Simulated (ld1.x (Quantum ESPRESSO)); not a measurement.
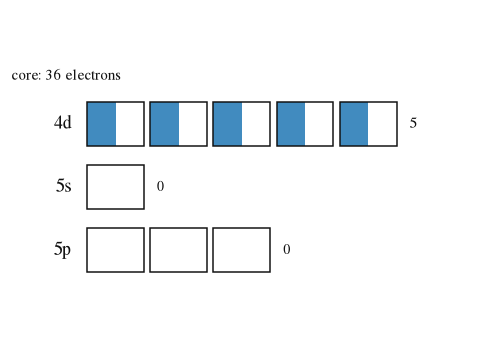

The valence shells of the reference configuration: a box for each of the 2l + 1 orbitals, shaded by the share of the shell that is filled, with the electron count at the right.

# Pseudopotential generation: Mo (part 1 of 2)

Molybdenum (Mo, Z = 42), core [Kr], reference valence 4d5 5s0 5p0 (an ion of charge +1), valence charge 6. Computed at this level: TM potential, PBE, scalar-relativistic, made with ld1.x (Quantum ESPRESSO) 7.5.

### Input
```
 &input
   title='Mo', zed=42., rel=1, dft='PBE', iswitch=3,
   config='[Kr] 4d5 4f-2 5s0 5p0',
   nld=4, rlderiv=4.55, eminld=-3.0, emaxld=5.0, deld=0.02
 /
 &inputp
   pseudotype=2, tm=.true., lloc=2,
   nlcc=.true., new_core_ps=.true., rcore=1.30,
   file_pseudopw='Mo.UPF', file_wfcaegen='ae.wfc', file_wfcncgen='nc.wfc', file_beta='beta', file_chi='chi'
 /
4
5S  1  0   0.00   0.00  2.90  2.90  0.0
5P  2  1   0.00   0.00  3.45  3.45  0.0
4F  4  3  -2.00  -0.05  4.20  4.20  0.0
4D  3  2   5.00   0.00  2.20  2.20  0.0
 &test
   configts(1)='4d5 5s0 5p0'
 /
```

### Input of the test run
```
 &input
   title='Mo', zed=42., rel=1, dft='PBE', iswitch=2,
   config='[Kr] 4d5 4f-2 5s0 5p0'
 /
 &test
   file_pseudo='Mo.UPF', nconf=8,
   configts(1)='4d5 5s0 5p0',
   configts(2)='4d5 5s1 5p0',
   configts(3)='4d4 5s0 5p0',
   configts(4)='4d3 5s0 5p0',
   configts(5)='4d4 5s1 5p1',
   configts(6)='4d4 5s1 5p0',
   configts(7)='4d6 5s0 5p0',
   configts(8)='4d5 5s0.5 5p0'
 /
```

Command:
```bash
ld1.x < Mo.in > Mo.out
```

### The program's output
```
     Program LD1 v.7.5
     --------------------------- All-electron run ----------------------------

     Mo
     scalar relativistic calculation

     atomic number is 42.00
     dft =PBE   lsd =0 sic =0 latt =0  beta=0.20 tr2=1.0E-14
     Exchange-correlation= PBE
                           (   1   4   3   4   0   0   0)
     mesh =1229 r(mesh) = 100.71859 a.u. xmin = -7.00 dx = 0.01250
     1 Ry =  13.60569312 eV, c = 137.03599908

     n l     nl                  e(Ry)          e(Ha)          e(eV)
     1 0     1S 1( 2.00)     -1457.4386      -728.7193    -19829.4622
     2 0     2S 1( 2.00)      -206.2591      -103.1296     -2806.2980
     2 1     2P 1( 6.00)      -184.4406       -92.2203     -2509.4421
     3 0     3S 1( 2.00)       -35.5165       -17.7583      -483.2266
     3 1     3P 1( 6.00)       -28.3659       -14.1829      -385.9374
     4 0     4S 1( 2.00)        -5.2268        -2.6134       -71.1139
     4 1     4P 1( 6.00)        -3.3287        -1.6643       -45.2888
     3 2     3D 1(10.00)       -16.7330        -8.3665      -227.6640
     4 2     4D 1( 5.00)        -0.7654        -0.3827       -10.4139
     5 0     5S 1( 0.00)        -0.7224        -0.3612        -9.8285
     5 1     5P 1( 0.00)        -0.4342        -0.2171        -5.9078

     final scf error:  7.6E-15 reached in  26 iterations

     Etot =   -8096.737397 Ry,   -4048.368698 Ha, -110161.724320 eV

     Ekin =    8348.452499 Ry,    4174.226250 Ha,  113586.482755 eV
     Encl =  -19493.232400 Ry,   -9746.616200 Ha, -265218.938004 eV
     Eh   =    3294.698294 Ry,    1647.349147 Ha,   44826.653923 eV
     Exc  =    -246.655791 Ry,    -123.327895 Ha,   -3355.922994 eV

     normalization and overlap integrals

     s(1S/1S) =  1.000000  <r> =   0.0352  <r2> =    0.0017  r(max) =   0.0229
     s(2S/2S) =  1.000000  <r> =   0.1537  <r2> =    0.0279  r(max) =   0.1303
     s(2P/2P) =  1.000000  <r> =   0.1339  <r2> =    0.0219  r(max) =   0.1041
     s(3S/3S) =  1.000000  <r> =   0.4289  <r2> =    0.2107  r(max) =   0.3819
     s(3P/3P) =  1.000000  <r> =   0.4306  <r2> =    0.2158  r(max) =   0.3771
     s(4S/4S) =  1.000000  <r> =   1.1086  <r2> =    1.3939  r(max) =   0.9874
     s(4P/4P) =  1.000000  <r> =   1.2388  <r2> =    1.7618  r(max) =   1.0777
     s(3D/3D) =  1.000000  <r> =   0.4153  <r2> =    0.2074  r(max) =   0.3246
     s(4D/4D) =  1.000000  <r> =   1.8922  <r2> =    4.3976  r(max) =   1.3838
     s(5S/5S) =  1.000000  <r> =   3.2673  <r2> =   12.1075  r(max) =   2.7866
     s(5P/5P) =  1.000000  <r> =   4.1847  <r2> =   19.9276  r(max) =   3.5336

     ------------------------ End of All-electron run ------------------------

     --------------------- Generating NC pseudopotential ---------------------

      Generating local pot.: lloc=2, matching radius rcloc =   2.2000

      Computing core charge for nlcc:

       r > 1.32 : true rho core
      Core charge pseudized with two Bessel functions
      Integrated core pseudo-charge :  11.83

      Wfc   5S  rcut= 2.893  Using Troullier-Martins method

      Wfc   5P  rcut= 3.446  Using Troullier-Martins method

      Wfc   4F  rcut= 4.209  Using Troullier-Martins method

     ------------------- End of pseudopotential generation -------------------

     --------------------------- All-electron run ----------------------------

     Mo
     scalar relativistic calculation

     atomic number is 42.00
     dft =PBE   lsd =0 sic =0 latt =0  beta=0.20 tr2=1.0E-14
     Exchange-correlation= PBE
                           (   1   4   3   4   0   0   0)
     mesh =1229 r(mesh) = 100.71859 a.u. xmin = -7.00 dx = 0.01250
     1 Ry =  13.60569312 eV, c = 137.03599908

     n l     nl                  e(Ry)          e(Ha)          e(eV)
     1 0     1S 1( 2.00)     -1457.4386      -728.7193    -19829.4622
     2 0     2S 1( 2.00)      -206.2591      -103.1296     -2806.2980
     2 1     2P 1( 6.00)      -184.4406       -92.2203     -2509.4421
     3 0     3S 1( 2.00)       -35.5165       -17.7583      -483.2266
     3 1     3P 1( 6.00)       -28.3659       -14.1829      -385.9374
     4 0     4S 1( 2.00)        -5.2268        -2.6134       -71.1139
     4 1     4P 1( 6.00)        -3.3287        -1.6643       -45.2888
     3 2     3D 1(10.00)       -16.7330        -8.3665      -227.6640
     4 2     4D 1( 5.00)        -0.7654        -0.3827       -10.4139
     5 0     5S 1( 0.00)        -0.7224        -0.3612        -9.8285
     5 1     5P 1( 0.00)        -0.4342        -0.2171        -5.9078

     final scf error:  7.6E-15 reached in  26 iterations

     Etot =   -8096.737397 Ry,   -4048.368698 Ha, -110161.724320 eV

     Ekin =    8348.452499 Ry,    4174.226250 Ha,  113586.482755 eV
     Encl =  -19493.232400 Ry,   -9746.616200 Ha, -265218.938004 eV
     Eh   =    3294.698294 Ry,    1647.349147 Ha,   44826.653923 eV
     Exc  =    -246.655791 Ry,    -123.327895 Ha,   -3355.922994 eV

     normalization and overlap integrals

     s(1S/1S) =  1.000000  <r> =   0.0352  <r2> =    0.0017  r(max) =   0.0229
     s(2S/2S) =  1.000000  <r> =   0.1537  <r2> =    0.0279  r(max) =   0.1303
     s(2P/2P) =  1.000000  <r> =   0.1339  <r2> =    0.0219  r(max) =   0.1041
     s(3S/3S) =  1.000000  <r> =   0.4289  <r2> =    0.2107  r(max) =   0.3819
     s(3P/3P) =  1.000000  <r> =   0.4306  <r2> =    0.2158  r(max) =   0.3771
     s(4S/4S) =  1.000000  <r> =   1.1086  <r2> =    1.3939  r(max) =   0.9874
     s(4P/4P) =  1.000000  <r> =   1.2388  <r2> =    1.7618  r(max) =   1.0777
     s(3D/3D) =  1.000000  <r> =   0.4153  <r2> =    0.2074  r(max) =   0.3246
     s(4D/4D) =  1.000000  <r> =   1.8922  <r2> =    4.3976  r(max) =   1.3838
     s(5S/5S) =  1.000000  <r> =   3.2673  <r2> =   12.1075  r(max) =   2.7866
     s(5P/5P) =  1.000000  <r> =   4.1847  <r2> =   19.9276  r(max) =   3.5336

     ------------------------ End of All-electron run ------------------------

     Computing logarithmic derivative in   4.56583
     Computing logarithmic derivative in   4.56583
     Computing the partial wave expansion
     R is outside the sphere for l=    0 j= 0.00
     R is outside the sphere for l=    1 j= 0.00
       no projector for channel:   2
     R is outside the sphere for l=    3 j= 0.00

     ---------------------- Testing the pseudopotential ----------------------

     Mo
     scalar relativistic calculation

     atomic number is 42.00   valence charge is  6.00
     dft =PBE   lsd =0 sic =0 latt =0  beta=0.20 tr2=1.0E-14
     mesh =1229 r(mesh) = 100.71859 xmin = -7.00 dx = 0.01250

     n l     nl             e AE (Ry)        e PS (Ry)    De AE-PS (Ry)
     3 2     4D   1( 5.00)       -0.76541       -0.76541        0.00000
     1 0     5S   1( 0.00)       -0.72238       -0.72238        0.00000
     2 1     5P   1( 0.00)       -0.43422       -0.43422        0.00000

     eps = 4.3E-15  iter = 10

     Etot =   -8096.737397 Ry,   -4048.368698 Ha, -110161.724320 eV
     Etotps =   -33.521856 Ry,     -16.760928 Ha,    -456.088090 eV

     Ekin =      18.429209 Ry,       9.214604 Ha,     250.742162 eV
     Encl =     -40.184801 Ry,     -20.092400 Ha,    -546.742069 eV
     Ehrt =      12.008472 Ry,       6.004236 Ha,     163.383580 eV
     Ecxc =     -23.774736 Ry,     -11.887368 Ha,    -323.471763 eV
     (Ecc =     -18.116406 Ry,      -9.058203 Ha,    -246.486260 eV)

     ---------------------- End of pseudopotential test ----------------------
```

### Output of the test run (extracts)
```
     ---------------------- Testing the pseudopotential ----------------------

     Mo
     scalar relativistic calculation

     atomic number is 42.00   valence charge is  6.00
     dft =PBE   lsd =0 sic =0 latt =0  beta=0.20 tr2=1.0E-14
     mesh =1229 r(mesh) = 100.71859 xmin = -7.00 dx = 0.01250

     n l     nl             e AE (Ry)        e PS (Ry)    De AE-PS (Ry)
     3 2     4D   1( 5.00)       -0.76541       -0.76541        0.00000
     1 0     5S   1( 0.00)       -0.72238       -0.72238        0.00000
     2 1     5P   1( 0.00)       -0.43422       -0.43422        0.00000

     eps = 4.5E-15  iter = 10

     Etot =   -8096.737397 Ry,   -4048.368698 Ha, -110161.724320 eV
     Etotps =   -33.521856 Ry,     -16.760928 Ha,    -456.088089 eV

     Ekin =      18.429209 Ry,       9.214604 Ha,     250.742162 eV
     Encl =     -40.184801 Ry,     -20.092400 Ha,    -546.742069 eV
     Ehrt =      12.008472 Ry,       6.004236 Ha,     163.383580 eV
     Ecxc =     -23.774736 Ry,     -11.887368 Ha,    -323.471763 eV
     (Ecc =     -18.116406 Ry,      -9.058203 Ha,    -246.486260 eV)

     ---------------------- End of pseudopotential test ----------------------

     ---------------------- Testing the pseudopotential ----------------------

     Mo
     scalar relativistic calculation

     atomic number is 42.00   valence charge is  6.00
     dft =PBE   lsd =0 sic =0 latt =0  beta=0.20 tr2=1.0E-14
     mesh =1229 r(mesh) = 100.71859 xmin = -7.00 dx = 0.01250

     n l     nl             e AE (Ry)        e PS (Ry)    De AE-PS (Ry)
     3 2     4D   1( 5.00)       -0.27582       -0.27763        0.00181
     1 0     5S   1( 1.00)       -0.30034       -0.29867       -0.00166
     2 1     5P   1( 0.00)       -0.07669       -0.07580       -0.00089

     eps = 4.8E-15  iter = 13

     Etot =   -8097.243804 Ry,   -4048.621902 Ha, -110168.614337 eV
     Etotps =   -34.027395 Ry,     -17.013697 Ha,    -462.966289 eV
     dEtot_ae =      -0.506407 Ry
     dEtot_ps =      -0.505538 Ry,   Delta E=      -0.000869 Ry

     Ekin =      17.815891 Ry,       8.907946 Ha,     242.397549 eV
     Encl =     -42.903261 Ry,     -21.451630 Ha,    -583.728602 eV
     Ehrt =      14.756804 Ry,       7.378402 Ha,     200.776550 eV
     Ecxc =     -24.016161 Ry,     -12.008080 Ha,    -326.756511 eV
     (Ecc =     -18.116406 Ry,      -9.058203 Ha,    -246.486260 eV)
     Epseu=       0.319331 Ry,       0.159666 Ha,       4.344724 eV

     ---------------------- End of pseudopotential test ----------------------

     ---------------------- Testing the pseudopotential ----------------------

     Mo
     scalar relativistic calculation

     atomic number is 42.00   valence charge is  6.00
     dft =PBE   lsd =0 sic =0 latt =0  beta=0.20 tr2=1.0E-14
     mesh =1229 r(mesh) = 100.71859 xmin = -7.00 dx = 0.01250

     n l     nl             e AE (Ry)        e PS (Ry)    De AE-PS (Ry)
     3 2     4D   1( 4.00)       -1.53074       -1.54576        0.01502  !
     1 0     5S   1( 0.00)       -1.30116       -1.30211        0.00094
     2 1     5P   1( 0.00)       -0.93263       -1.12785        0.19522  !

     eps = 6.7E-15  iter = 14

     Etot =   -8095.600994 Ry,   -4047.800497 Ha, -110146.262764 eV
     Etotps =   -32.379425 Ry,     -16.189712 Ha,    -440.544517 eV
     dEtot_ae =       1.136403 Ry
     dEtot_ps =       1.142432 Ry,   Delta E=      -0.006028 Ry

     Ekin =      16.699681 Ry,       8.349841 Ha,     227.210736 eV
     Encl =     -34.455805 Ry,     -17.227903 Ha,    -468.795113 eV
     Ehrt =       8.383465 Ry,       4.191733 Ha,     114.062857 eV
     Ecxc =     -23.006766 Ry,     -11.503383 Ha,    -313.022997 eV
     (Ecc =     -18.116406 Ry,      -9.058203 Ha,    -246.486260 eV)

     ---------------------- End of pseudopotential test ----------------------

     ---------------------- Testing the pseudopotential ----------------------

     Mo
     scalar relativistic calculation

     atomic number is 42.00   valence charge is  6.00
     dft =PBE   lsd =0 sic =0 latt =0  beta=0.20 tr2=1.0E-14
     mesh =1229 r(mesh) = 100.71859 xmin = -7.00 dx = 0.01250

     n l     nl             e AE (Ry)        e PS (Ry)    De AE-PS (Ry)
     3 2     4D   1( 3.00)       -2.41857       -2.46699        0.04842  !
     1 0     5S   1( 0.00)       -1.96231       -1.96231        0.00000
     2 1     5P   1( 0.00)       -1.51918       -1.51918        0.00000

     eps = 1.7E-15  iter =  7

     Etot =   -8093.635334 Ry,   -4046.817667 Ha, -110119.518600 eV
     Etotps =   -30.383507 Ry,     -15.191753 Ha,    -413.388670 eV
     dEtot_ae =       3.102063 Ry
     dEtot_ps =       3.138349 Ry,   Delta E=      -0.036286 Ry

     Ekin =      13.952029 Ry,       6.976014 Ha,     189.827021 eV
     Encl =     -27.373408 Ry,     -13.686704 Ha,    -372.434189 eV
     Ehrt =       5.052169 Ry,       2.526085 Ha,      68.738266 eV
     Ecxc =     -22.014297 Ry,     -11.007148 Ha,    -299.519768 eV
     (Ecc =     -18.116406 Ry,      -9.058203 Ha,    -246.486260 eV)

     ---------------------- End of pseudopotential test ----------------------

     ---------------------- Testing the pseudopotential ----------------------

     Mo
     scalar relativistic calculation

     atomic number is 42.00   valence charge is  6.00
     dft =PBE   lsd =0 sic =0 latt =0  beta=0.20 tr2=1.0E-14
     mesh =1229 r(mesh) = 100.71859 xmin = -7.00 dx = 0.01250

     n l     nl             e AE (Ry)        e PS (Ry)    De AE-PS (Ry)
     3 2     4D   1( 4.00)       -0.50858       -0.52672        0.01814  !
     1 0     5S   1( 1.00)       -0.42105       -0.41948       -0.00156
     2 1     5P   1( 1.00)       -0.15369       -0.15153       -0.00215

     eps = 1.8E-15  iter = 18

     Etot =   -8096.968939 Ry,   -4048.484469 Ha, -110164.874606 eV
     Etotps =   -33.742764 Ry,     -16.871382 Ha,    -459.093693 eV
     dEtot_ae =      -0.231542 Ry
     dEtot_ps =      -0.220908 Ry,   Delta E=      -0.010634 Ry

     Ekin =      16.307625 Ry,       8.153813 Ha,     221.876544 eV
     Encl =     -40.449911 Ry,     -20.224955 Ha,    -550.349070 eV
     Ehrt =      13.440129 Ry,       6.720065 Ha,     182.862275 eV
     Ecxc =     -23.582105 Ry,     -11.791053 Ha,    -320.850884 eV
     (Ecc =     -18.116406 Ry,      -9.058203 Ha,    -246.486260 eV)
     Epseu=       0.541497 Ry,       0.270749 Ha,       7.367442 eV

     ---------------------- End of pseudopotential test ----------------------
```

(Continued in part 2.) Outcome of the run: generated, with a ghost state.

Timing: the calculation behind this needed 1.3 s of wall time on one thread (processor not recorded).
